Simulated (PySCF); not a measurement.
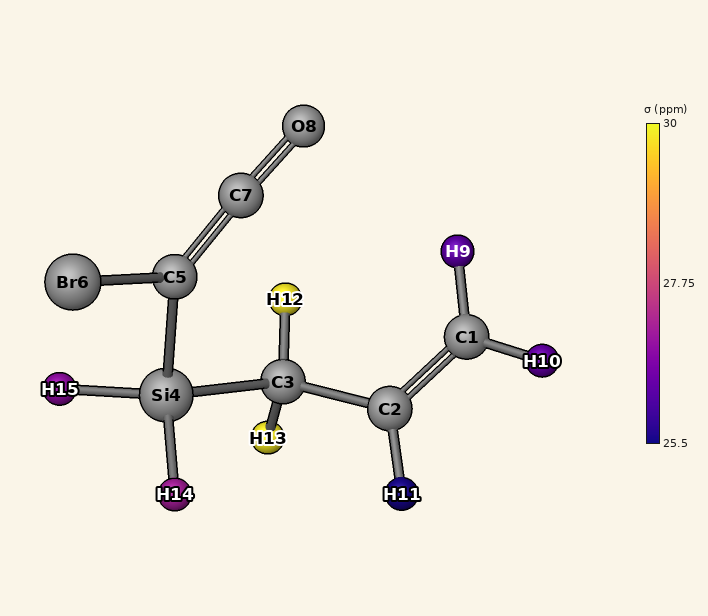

Atoms are coloured by their isotropic NMR shieldings (H only, the others grey). The computed structure is the end point of a GFN2-xTB optimisation. No frequency run is at hand to confirm it as a minimum. Properties computed with GIAO PBE0/pcSseg-1 NMR shielding, non-relativistic, gas phase (PySCF 2.14.0).

List the isotropic NMR shieldings of the H atoms.

| atom | σ (ppm) |
| --- | --- |
| H9 | 26.26 |
| H10 | 26.35 |
| H11 | 25.59 |
| H12 | 29.82 |
| H13 | 29.83 |
| H14 | 27.13 |
| H15 | 26.86 |

The geometry is semi-empirical. Around Br, Si such bond lengths and angles can be off by a tenth of an ångström or more and by several degrees, and values that hang on the shape move with them.

The PBE0/pcSseg-1 NMR shielding run behind this (15 atoms in its input) took 83 s of wall time on one thread of Arm Neoverse V1, with a peak memory of 0.93 GiB. The host was shared with other jobs.
